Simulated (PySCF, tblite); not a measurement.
# C₃H₄O: protonation, part 3 of 3

tblite 0.8.0 and PySCF 2.14.0. Atoms count from 0. Earlier steps stand in the parts before.

## (14) Optimising the geometry with GFN2-xTB

This step treats C3H5O+, `CC=C=[OH+]`.

Job settings and geometry (Å):

```
{"job": {"kind": "relax", "xc": "GFN2-xTB", "basis": "xTB"}, "charge": 1, "multiplicity": 1}
C     -0.894400    -0.344600    -0.102200
C      0.278700     0.513300     0.211800
C      1.547700     0.174100    -0.061500
O      2.625100    -0.086800    -0.351300
H     -0.626100    -1.265500    -0.607800
H     -1.623400     0.204700    -0.757200
H     -1.457500    -0.623500     0.803000
H      0.184400     1.466300     0.765500
H      3.074400     0.522500    -0.956900
```

The log of the run:

```text
step      E/eV     max force
  0    -339.76082   10.695
  1    -338.69744   20.945
  2    -340.10286    3.139
  3    -340.19622    2.455
  4    -340.23637    0.672
  5    -340.27051    0.838
  6    -340.31601    1.757
  7    -340.34800    1.360
  8    -340.36092    0.390
  9    -340.36710    0.288
 10    -340.37210    0.468
 11    -340.37557    0.344
 12    -340.37760    0.106
 13    -340.37884    0.111
 14    -340.37941    0.101
 15    -340.37968    0.055
 16    -340.37989    0.044
 17    -340.38010    0.074
 18    -340.38023    0.058
 19    -340.38029    0.021
 20    -340.38032    0.015
 21    -340.38034    0.027
 22    -340.38036    0.019
 23    -340.38036    0.010
 24    -340.38037    0.013
 25    -340.38039    0.035
 26    -340.38042    0.058
 27    -340.38047    0.065
 28    -340.38051    0.042
 29    -340.38054    0.014
 30    -340.38056    0.025
 31    -340.38059    0.047
 32    -340.38062    0.054
 33    -340.38066    0.040
 34    -340.38070    0.024
 35    -340.38074    0.033
 36    -340.38079    0.057
 37    -340.38086    0.061
 38    -340.38091    0.038
 39    -340.38094    0.012
 40    -340.38095    0.021
 41    -340.38096    0.023
 42    -340.38097    0.016
 43    -340.38098    0.006
```

Along the way: (not every step is listed) (the energy doesn't fall at every step)

| step | energy from step 0 (eV) | largest force (eV/Å) |
| --- | --- | --- |
| 0 | 0.0000 | 10.6953 |
| 1 | 1.0634 | 20.9453 |
| 2 | -0.3420 | 3.1394 |
| 3 | -0.4354 | 2.4549 |
| 4 | -0.4755 | 0.6717 |
| 5 | -0.5097 | 0.8379 |
| 6 | -0.5552 | 1.7566 |
| 7 | -0.5872 | 1.3605 |
| 8 | -0.6001 | 0.3897 |
| 11 | -0.6147 | 0.3435 |
| 14 | -0.6186 | 0.1013 |
| 17 | -0.6193 | 0.0742 |
| 20 | -0.6195 | 0.0153 |
| 23 | -0.6195 | 0.0105 |
| 26 | -0.6196 | 0.0576 |
| 29 | -0.6197 | 0.0144 |
| 32 | -0.6198 | 0.0543 |
| 35 | -0.6199 | 0.0328 |
| 38 | -0.6201 | 0.0377 |
| 39 | -0.6201 | 0.0120 |
| 40 | -0.6201 | 0.0208 |
| 41 | -0.6201 | 0.0233 |
| 42 | -0.6201 | 0.0162 |
| 43 | -0.6202 | 0.0058 |

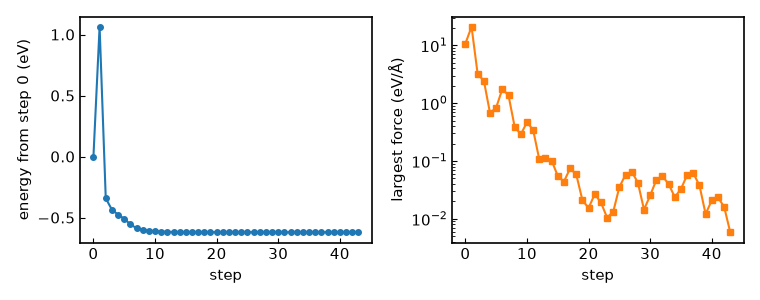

Energy and largest force along the relaxation.

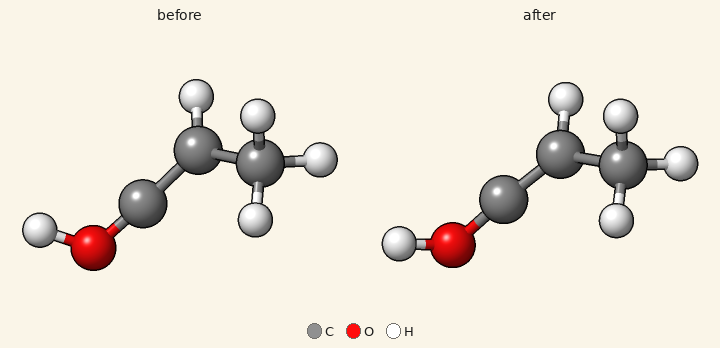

The geometry before (left) and after (right).

Close pairs (by a distance rule), those that changed most:

| bond | before (Å) | after (Å) | change (Å) |
| --- | --- | --- | --- |
| C2–O3 | 1.146 | 1.219 | +0.074 |
| C1–C2 | 1.342 | 1.271 | -0.071 |
| C0–H5 | 1.123 | 1.089 | -0.035 |
| O3–H8 | 0.969 | 0.986 | +0.016 |
| C1–H7 | 1.106 | 1.091 | -0.015 |
| C0–H6 | 1.102 | 1.089 | -0.013 |
| C0–C1 | 1.487 | 1.498 | +0.011 |
| C0–H4 | 1.084 | 1.085 | +0.001 |

The final coordinates are the input of the step that follows.

## (15) Infrared spectrum with GFN2-xTB

Job settings and geometry (Å):

```
{"job": {"kind": "ir", "xc": "GFN2-xTB", "basis": "xTB"}, "charge": 1, "multiplicity": 1}
C     -0.916990    -0.351546    -0.112286
C      0.286015     0.482603     0.205823
C      1.508232     0.277008    -0.074429
O      2.691664     0.040071    -0.248202
H     -0.652713    -1.248122    -0.663069
H     -1.617733     0.246134    -0.693071
H     -1.406706    -0.627057     0.820372
H      0.061488     1.389683     0.768696
H      3.155704     0.351614    -1.060434
```

The log of the run:

```text
mode    cm-1     km/mol
  1     149.8      2.71
  2     156.3      5.58
  3     342.3     22.11
  4     557.6     13.41
  5     566.9    130.12
  6     814.9    126.99
  7     901.4      8.08
  8     969.3     38.83
  9     998.9     25.56
 10    1078.3    305.72
 11    1094.0     11.39
 12    1285.4    129.53
 13    1364.6      4.63
 14    1415.9     24.65
 15    1432.0     18.78
 16    2120.5    556.75
 17    2936.0    104.39
 18    3025.8      5.28
 19    3035.9     10.14
 20    3082.0      0.20
 21    3138.0    188.10
ZPE 182.227  H(298)-E 198.190  G(298)-E 110.908 kJ/mol  S 292.75 J/(mol K)
```

Which atoms move in the most intense modes:

```
cm⁻¹  km/mol                      atoms
 567   130.1  H8 43 %, H7 23 %, C1 19 %
 815   127.0           H7 47 %, H8 41 %
 969    38.8           H7 61 %, H4 13 %
1078   305.7           H8 73 %, O3 12 %
1285   129.5           C1 49 %, O3 29 %
2120   556.8  C2 69 %, C1 20 %, O3 10 %
2936   104.4                    H7 92 %
3138   188.1                    H8 94 %
```

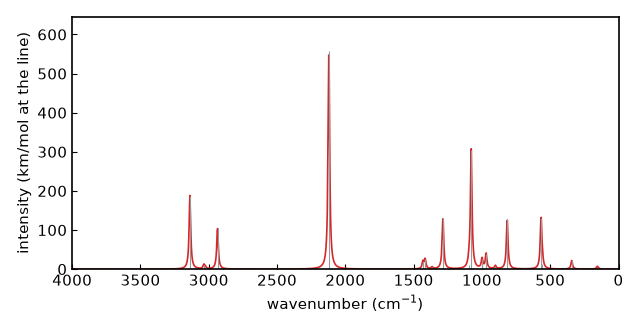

The infrared spectrum from these modes, unscaled. Lines are broadened to a width of 14 cm⁻¹ (Lorentzian).

## (16) Geometry optimisation at PBE0-D3(BJ)/def2-SVP

This step treats C₃H₅O+, `CC=C=[OH+]`.

The job, as its differences from that of step 15:

```diff
@@ -1,2 +1,2 @@
-{"job": {"kind": "ir", "xc": "GFN2-xTB", "basis": "xTB"}, "charge": 1, "multiplicity": 1}
+{"job": {"xc": "PBE0", "basis": "def2-SVP", "d3": "d3bj", "grid": 1, "kind": "geom"}, "charge": 1, "multiplicity": 1}
 C     -0.916990    -0.351546    -0.112286
```

The log of the run:

```text
step   0  E = -191.82471500  max force = 0.020065
step   1  E = -191.82664071  max force = 0.003094
step   2  E = -191.82669021  max force = 0.000365
step   3  E = -191.82668933  max force = 0.000325
optimisation converged
```

Run time: 5.6 s. Hardware: 1 thread of Arm Neoverse V2, shared host.

Along the way:

| step | energy from step 0 (eV) | largest force component (eV/Å) |
| --- | --- | --- |
| 0 | 0.0000 | 1.0318 |
| 1 | -0.0524 | 0.1591 |
| 2 | -0.0537 | 0.0188 |
| 3 | -0.0537 | 0.0167 |

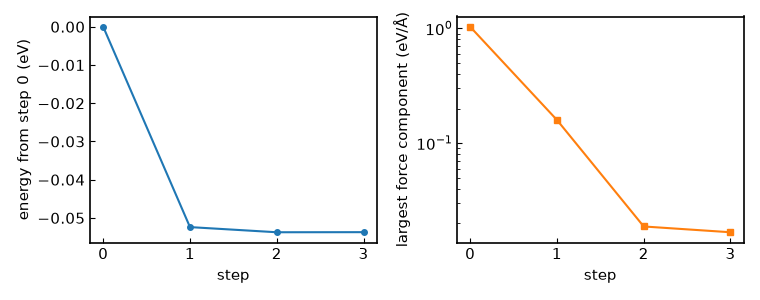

Energy and force, step by step.

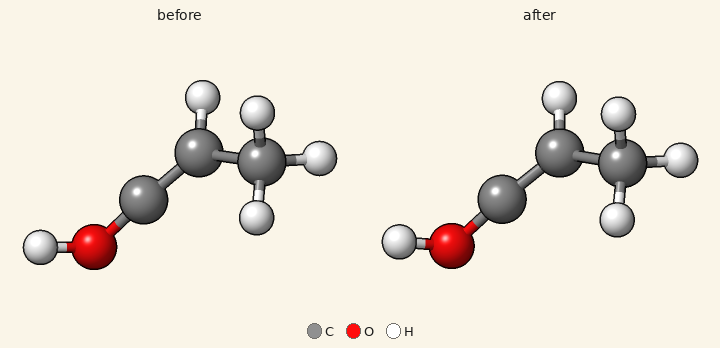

The geometry before (left) and after (right).

Distances of close pairs at the start and the end, largest changes first:

```csv
bond,before (Å),after (Å),change (Å)
C1–H7,1.091,1.107,+0.016
C1–C2,1.271,1.285,+0.014
C0–H6,1.089,1.100,+0.011
C0–H5,1.089,1.100,+0.011
C0–H4,1.085,1.096,+0.011
C2–O3,1.219,1.227,+0.008
C0–C1,1.498,1.504,+0.006
O3–H8,0.986,0.986,+0.000
```

The final coordinates are the input of the step that follows.

```csv
at the end point,value
point group (found at 0.08 Å tolerance),C1
"rotational constants (GHz, main isotopes)","40.807, 4.061, 3.822"
```

## (17) Harmonic vibrations (C3H5O+, CC=C=[OH+]): PBE0-D3(BJ)/def2-SVP

Job settings and geometry (Å):

```
{"job": {"xc": "PBE0", "basis": "def2-SVP", "d3": "d3bj", "grid": 2, "kind": "hessian"}, "charge": 1, "multiplicity": 1}
C     -0.919205    -0.379233    -0.098392
C      0.275707     0.475567     0.222909
C      1.505157     0.291315    -0.101157
O      2.698771     0.068917    -0.279269
H     -0.647078    -1.283646    -0.654024
H     -1.630785     0.219865    -0.685239
H     -1.402618    -0.659189     0.849337
H      0.133802     1.411784     0.795885
H      3.085280     0.426633    -1.113381
```

The log of the run:

```text
coarse grid: 7448 points
cycle   1  E = -191.7276938952  dE =  8.668e-01  |g| = 5.082e-01  |ddm| = 3.060e+00
cycle   2  E = -191.6371210500  dE =  9.057e-02  |g| = 8.253e-01  |ddm| = 1.126e+00
cycle   3  E = -191.7927862311  dE = -1.557e-01  |g| = 5.925e-02  |ddm| = 6.626e-01
cycle   4  E = -191.7931943818  dE = -4.082e-04  |g| = 4.390e-02  |ddm| = 8.455e-02
cycle   5  E = -191.7936301416  dE = -4.358e-04  |g| = 1.056e-02  |ddm| = 3.914e-02
cycle   6  E = -191.7936524378  dE = -2.230e-05  |g| = 2.034e-03  |ddm| = 8.823e-03
cycle   7  E = -191.7936535137  dE = -1.076e-06  |g| = 7.048e-04  |ddm| = 2.389e-03
final grid: 71696 points
cycle   8  E = -191.8266779622  dE = -9.515e-06  |g| = 7.715e-03  |ddm| = 1.747e-02
cycle   9  E = -191.8266579517  dE =  2.001e-05  |g| = 1.248e-02  |ddm| = 1.384e-02
cycle  10  E = -191.8266907315  dE = -3.278e-05  |g| = 1.428e-03  |ddm| = 8.807e-03
cycle  11  E = -191.8266912114  dE = -4.800e-07  |g| = 1.787e-04  |ddm| = 1.230e-03
cycle  12  E = -191.8266912166  dE = -5.138e-09  |g| = 8.921e-05  |ddm| = 2.038e-04
cycle  13  E = -191.8266912186  dE = -2.013e-09  |g| = 2.060e-05  |ddm| = 8.908e-05
cycle  14  E = -191.8266912187  dE = -1.071e-10  |g| = 4.056e-06  |ddm| = 2.179e-05
cycle  15  E = -191.8266912187  dE = -2.046e-12  |g| = 7.059e-07  |ddm| = 4.496e-06
converged SCF energy = -191.8266912187

mode    cm-1
  1     160.5
  2     163.7
  3     320.4
  4     580.1
  5     614.3
  6     854.2
  7     882.9
  8    1014.0
  9    1024.1
 10    1131.6
 11    1178.1
 12    1336.0
 13    1378.0
 14    1440.0
 15    1456.5
 16    2153.5
 17    3080.0
 18    3102.1
 19    3183.1
 20    3220.3
 21    3570.5
ZPE 190.469  H(298)-E 206.225  G(298)-E 119.260 kJ/mol  S 291.69 J/(mol K)
```

Wall time 49 s (1 thread of Arm Neoverse V2, shared host); peak memory 1.2 GiB.

Zero-point energy 190.47 kJ/mol (xTB gave 182.23).

## (18) Single point (C3H5O+, CC=C=[OH+]): wB97X-D3(BJ)/def2-TZVP

Geometry: PBE0-D3(BJ)/def2-SVP.

The job, as its differences from that of step 17:

```diff
@@ -1,2 +1,2 @@
-{"job": {"xc": "PBE0", "basis": "def2-SVP", "d3": "d3bj", "grid": 2, "kind": "hessian"}, "charge": 1, "multiplicity": 1}
+{"job": {"kind": "sp", "xc": "wB97X", "basis": "def2-TZVP", "d3": "d3bj", "grid": 2}, "charge": 1, "multiplicity": 1}
 C     -0.919205    -0.379233    -0.098392
```

The log of the run:

```text
coarse grid: 7448 points
cycle   1  E = -192.2608375321  dE =  1.027e+00  |g| = 5.314e-01  |ddm| = 2.259e+00
cycle   2  E = -192.2903498857  dE = -2.951e-02  |g| = 5.004e-01  |ddm| = 7.557e-01
cycle   3  E = -192.3364369608  dE = -4.609e-02  |g| = 6.861e-02  |ddm| = 2.787e-01
cycle   4  E = -192.3375088100  dE = -1.072e-03  |g| = 2.596e-02  |ddm| = 7.298e-02
cycle   5  E = -192.3376859092  dE = -1.771e-04  |g| = 9.712e-03  |ddm| = 2.767e-02
cycle   6  E = -192.3377195045  dE = -3.360e-05  |g| = 4.361e-03  |ddm| = 1.162e-02
cycle   7  E = -192.3377286667  dE = -9.162e-06  |g| = 1.526e-03  |ddm| = 6.349e-03
final grid: 71696 points
cycle   8  E = -192.3301570691  dE = -3.066e-05  |g| = 2.881e-03  |ddm| = 3.695e-02
cycle   9  E = -192.3301575215  dE = -4.524e-07  |g| = 2.642e-03  |ddm| = 3.103e-03
cycle  10  E = -192.3301586335  dE = -1.112e-06  |g| = 4.243e-04  |ddm| = 1.214e-03
cycle  11  E = -192.3301586789  dE = -4.535e-08  |g| = 1.624e-04  |ddm| = 3.649e-04
cycle  12  E = -192.3301586888  dE = -9.881e-09  |g| = 4.798e-05  |ddm| = 1.572e-04
converged SCF energy = -192.3301586888
```

Run time: 3.4 s. Hardware: 1 thread of Arm Neoverse V2, shared host; peak memory 0.57 GiB.

## (19) Single point (C₃H₅O+, CC=C=[OH+]): wB97X-D3(BJ)/def2-TZVP in N,N-dimethylformamide

Geometry: PBE0-D3(BJ)/def2-SVP.

The job, as its differences from that of step 18:

```diff
@@ -1,2 +1,2 @@
-{"job": {"kind": "sp", "xc": "wB97X", "basis": "def2-TZVP", "d3": "d3bj", "grid": 2}, "charge": 1, "multiplicity": 1}
+{"job": {"kind": "sp", "xc": "wB97X", "basis": "def2-TZVP", "d3": "d3bj", "grid": 2, "solvent": "N,N-dimethylformamide"}, "charge": 1, "multiplicity": 1}
 C     -0.919205    -0.379233    -0.098392
```

The log of the run:

```text
final grid: 71696 points
cycle   1  E = -192.4323668554  dE = -1.192e-03  |g| = 1.866e-02  |ddm| = 2.060e-01
cycle   2  E = -192.4324679592  dE = -1.011e-04  |g| = 1.240e-02  |ddm| = 4.715e-02
cycle   3  E = -192.4325043149  dE = -3.636e-05  |g| = 4.270e-03  |ddm| = 1.127e-02
cycle   4  E = -192.4325110698  dE = -6.755e-06  |g| = 1.113e-03  |ddm| = 8.397e-03
cycle   5  E = -192.4325115513  dE = -4.815e-07  |g| = 5.214e-04  |ddm| = 2.329e-03
cycle   6  E = -192.4325116185  dE = -6.717e-08  |g| = 1.362e-04  |ddm| = 5.848e-04
cycle   7  E = -192.4325116266  dE = -8.155e-09  |g| = 3.387e-05  |ddm| = 5.185e-04
converged SCF energy = -192.4325116266
```

Wall time 3.6 s (1 thread of Arm Neoverse V2, shared host); peak memory 0.6 GiB.

## (20) Protonation: wB97X-D3(BJ)/def2-TZVP

This step combines the energies above: geometries from PBE0-D3(BJ)/def2-SVP, zero-point and thermal terms from PBE0-D3(BJ)/def2-SVP.

Job settings and geometry (Å):

```
{"job": {"kind": "pa", "geom": {"xc": "PBE0", "basis": "def2-SVP", "d3": "d3bj", "grid": 1}, "hess": 1, "level": {"xc": "wB97X", "basis": "def2-TZVP", "d3": "d3bj", "solvents": ["N,N-dimethylformamide"]}}, "charge": 0, "multiplicity": 1}
C     -0.910601    -0.338504    -0.096897
C      0.289437     0.504615     0.234854
C      1.530261     0.181745    -0.064738
O      2.627575    -0.101430    -0.330711
H     -0.622883    -1.261621    -0.619176
H     -1.612419     0.206384    -0.748413
H     -1.457903    -0.629377     0.814008
H      0.172993     1.457239     0.760480
```

Output (the driver's rows laid out field by field):

```text
protonation site by site, wB97X-D3(BJ)/def2-TZVP // PBE0-D3(BJ)/def2-SVP

row 1
  formula                 C3H5O
  charge                  1
  multiplicity            1
  smiles                  CCC#[O+]
  kept                    yes
  pieces                  1
  point_group             Cs
  atom                    1
  element                 C
  electronic              879.1
  enthalpy                852.16
  free_energy             819.95
  solution                N,N-dimethylformamide 1076.15
  share_gas               1.0
  share_solution          N,N-dimethylformamide 1.0

row 2
  formula                 C3H5O
  charge                  1
  multiplicity            1
  smiles                  CC=C=[OH+]
  kept                    yes
  pieces                  1
  point_group             C1
  atom                    3
  element                 O
  electronic              719.64
  enthalpy                695.21
  free_energy             664.46
  solution                N,N-dimethylformamide 922.89
  share_gas               5.746e-28
  share_solution          N,N-dimethylformamide 1.413e-27
```

Wall time 3 min (1 thread of Arm Neoverse V2, shared host); peak memory 0.6 GiB.

Energy given off on adding a proton (kJ/mol, gas phase, 298 K for the thermal columns):

```
site     product  electronic  enthalpy  free energy
  C1    CCC#[O+]       879.1     852.2        820.0
  O3  CC=C=[OH+]       719.6     695.2        664.5
```

Free energies in a continuum (kJ/mol, same sign; the bare proton is left unsolvated, so these are no solution acidities or basicities): N,N-dimethylformamide: C1 1076.2, O3 922.9.

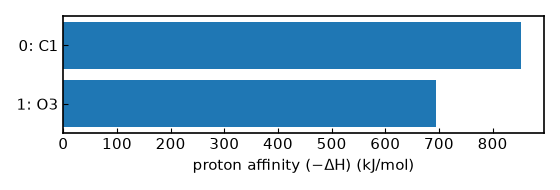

Energy given off on adding a proton, as enthalpies.

## (21) Results

What follows sums up all 3 parts.

```
                                          quantity                  value
         strongest single infrared mode (GFN2-xTB)  2291 cm⁻¹, 991 km/mol
                      zero-point energy (GFN2-xTB)          37.5 kcal/mol
                                       point group                     Cs
              rotational constants (main isotopes)  39.94, 4.45, 4.11 GHz
             surface potential, least and greatest     -0.96 V and 1.19 V
proton affinity (−ΔH), C1 (wB97X-D3(BJ)/def2-TZVP)           852.2 kJ/mol
proton affinity (−ΔH), O3 (wB97X-D3(BJ)/def2-TZVP)           695.2 kJ/mol
```

What this shows: No mode is imaginary among the 18: a minimum at this level. The strongest single mode, at 2291 cm⁻¹, moves mainly C2. Unscaled tight-binding wavenumbers are off by several per cent, some by more. Its intensities can rank the bands wrongly. The optimisation took 3 steps and gained 0.042 eV; among the close pairs (by a distance rule), C1–C2 changed most, from 1.292 to 1.317 Å (PBE0/def2-SVP). At wB97X-D3(BJ)/def2-TZVP the proton affinity (−ΔH) runs from 695.2 kJ/mol (O3) to 852.2 kJ/mol (C1).
